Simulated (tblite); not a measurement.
Frequency calculation, with input and output: BSi2H6F

BSi2H6F, computed with GFN1-xTB, R-SCC (tblite 0.8.0).

The geometry was optimised with GFN1-xTB.

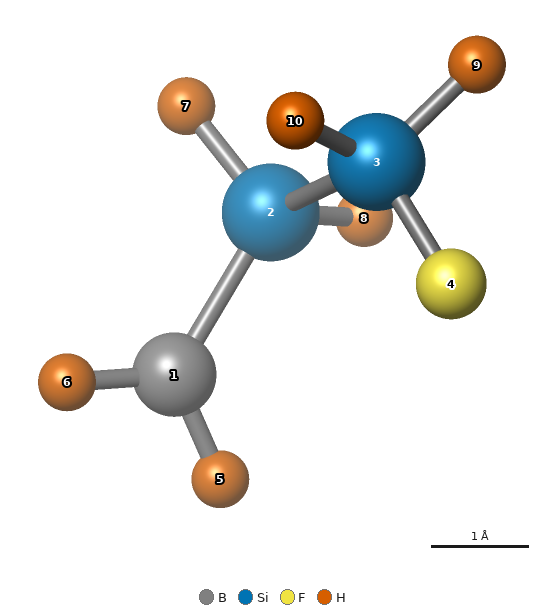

Figure 1. The structure as given in the input (ball-and-stick view, seen at a tilt; atoms are numbered from 1 in the order of the input). Bond lengths as drawn: B–H 1.20 Å, B–Si 1.97 Å, F–Si 1.59 Å, H–Si 1.46 to 1.47 Å and Si–Si 2.34 Å.

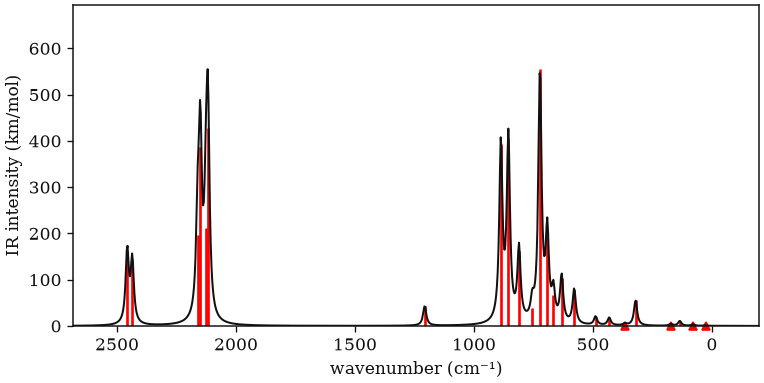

Figure 2. Harmonic infrared spectrum, unscaled: sticks (degenerate modes added up, dark ones marked on the axis) with a Lorentzian envelope of 16 cm⁻¹ full width, scaled to the tallest stick. 24 modes from 27 to 2457 cm⁻¹, none imaginary. The strongest line is at 723 cm⁻¹ (555 km/mol).

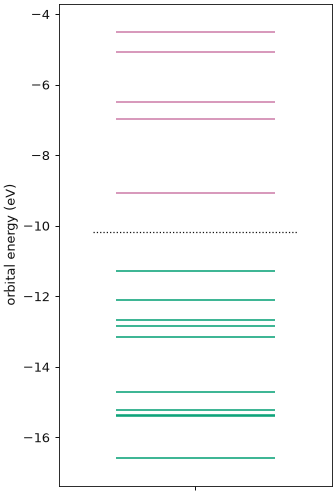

Figure 3. Orbital energies near the frontier; the dotted line parts filled from empty levels, and levels within 0.02 eV of each other stand side by side. Highest filled −11.28 eV, lowest empty −9.07 eV, 2.21 eV apart.

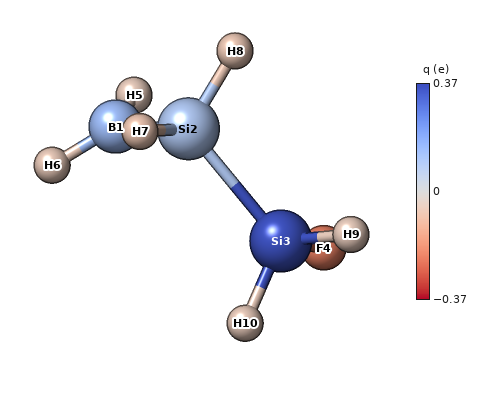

Figure 4. Mulliken charges, as the colour of each atom (ball-and-stick view, seen at a tilt; atoms are numbered from 1 in the order of the input). By element: B +0.14, Si +0.10 to +0.35, F −0.22 and H −0.07 to −0.05 e.

The input that produced these results follows, with the program's output.

## Input (run.py)
```python
import json
import numpy as np
from tblite.interface import Calculator
from tblite.interface import symbols_to_numbers
from ase.data import atomic_masses

symbols = list(map(str, np.loadtxt("start.xyz", skiprows=2, usecols=0, dtype=str, ndmin=1)))
numbers = np.array(symbols_to_numbers(symbols))
positions = np.loadtxt("start.xyz", skiprows=2, usecols=(1, 2, 3), ndmin=2) / 0.529177210903

xtb = Calculator("GFN1-xTB", numbers, positions, charge=0, uhf=0)
xtb.set("verbosity", 0)
xtb.set("accuracy", 0.01)
sp = xtb.singlepoint()
h = 0.005  # bohr
n = positions.size
H, D = np.zeros((n, n)), np.zeros((n, 3))
for a in range(n):
    g, d = [], []
    for sign in (1, -1):
        x = positions.ravel().copy()
        x[a] += sign * h
        xtb.update(x.reshape(-1, 3))
        y = xtb.singlepoint()
        g.append(y.get('gradient').ravel())
        d.append(y.get('dipole'))
    H[a], D[a] = (g[0] - g[1]) / (2 * h), (d[0] - d[1]) / (2 * h)
mass = np.repeat(atomic_masses[numbers], 3)
H = (H + H.T) / 2 / np.sqrt(np.outer(mass, mass))
# project out translations and rotations
com = positions - atomic_masses[numbers] @ positions / atomic_masses[numbers].sum()
T = [np.tile(v, len(numbers)) for v in np.eye(3)] + [np.cross(com, v).ravel() for v in np.eye(3)]
U, sv, _ = np.linalg.svd((np.array(T) * np.sqrt(mass)).T)
Q = U[:, (sv > 1e-3 * sv.max()).sum():]
w, V = np.linalg.eigh(Q.T @ H @ Q)
freq = np.sign(w) * np.sqrt(np.abs(w)) * 5140.487
inten = (((Q @ V).T / np.sqrt(mass)) @ D) ** 2
inten = inten.sum(axis=1) * 974.88
print(f"E = {sp.get('energy'):.8f} Eh, max gradient {np.abs(sp.get('gradient')).max():.2e} Eh/bohr")
print("mode   frequency/cm^-1   IR/(km/mol)")
for i, (v, s) in enumerate(zip(freq, inten), 1):
    print(f"{i:4d} {v:14.2f} {s:14.3f}")
zpe = freq[freq > 0].sum() / 2 / 219474.63
print(f"imaginary modes: {(freq < -10).sum()}, zero-point energy {zpe:.6f} Eh = {zpe * 627.5095:.4f} kcal/mol")
out = {k: np.asarray(sp.get(k)).tolist() for k in ("energy", "gradient", "charges", "dipole", "orbital-energies", "orbital-occupations")}
out.update(symbols=symbols, positions=(positions * 0.529177210903).tolist(), frequencies=freq.tolist(), intensities=inten.tolist(), zpe=zpe)
json.dump(out, open("results.json", "w"))
```

## File start.xyz
```
10

B     -1.248598     1.513632    -0.160833
Si     0.460617     0.618817    -0.544081
Si     0.591552    -1.463189     0.523787
F     -0.744696    -2.305729     0.306058
H     -2.263125     1.320675    -0.773027
H     -1.450749     2.186972     0.813126
H      1.598917     1.459861    -0.158333
H      0.659390     0.448961    -1.988424
H      1.639426    -2.339890     0.008150
H      0.757256    -1.440101     1.973578
```

Launched with:
```bash
python run.py
```

## The program's output
```
E = -13.50972033 Eh, max gradient 1.35e-05 Eh/bohr
mode   frequency/cm^-1   IR/(km/mol)
   1          27.05          1.480
   2          79.61          3.255
   3         135.29         10.734
   4         172.51          4.040
   5         321.19         56.063
   6         365.70          4.291
   7         431.91         16.987
   8         489.43         18.941
   9         578.98         77.662
  10         631.95        103.028
  11         666.58         66.153
  12         692.22        194.523
  13         722.99        555.195
  14         755.13         39.246
  15         811.07        161.076
  16         855.73        405.701
  17         887.25        393.243
  18        1207.34         43.556
  19        2118.34        428.713
  20        2126.59        210.872
  21        2150.37        387.860
  22        2161.35        195.666
  23        2436.32        139.539
  24        2457.50        161.607
imaginary modes: 0, zero-point energy 0.053041 Eh = 33.2839 kcal/mol
```

## Results in brief

```csv
quantity,value
outcome,converged
total energy,−13.509720 hartree
basis functions,38
largest force,0.001 eV/Å
HOMO,−11.28 eV
LUMO,−9.07 eV
zero-point energy,0.053041 hartree
dipole moment,0.81 D
"wavenumbers, lowest and highest",27 and 2457 cm⁻¹
hardware,"1 thread of Intel Xeon @ 2.50GHz (Skylake/Cascade Lake), 189 GiB of memory available, shared host"
wall time,1.3 s
peak memory,0.068 GiB
```
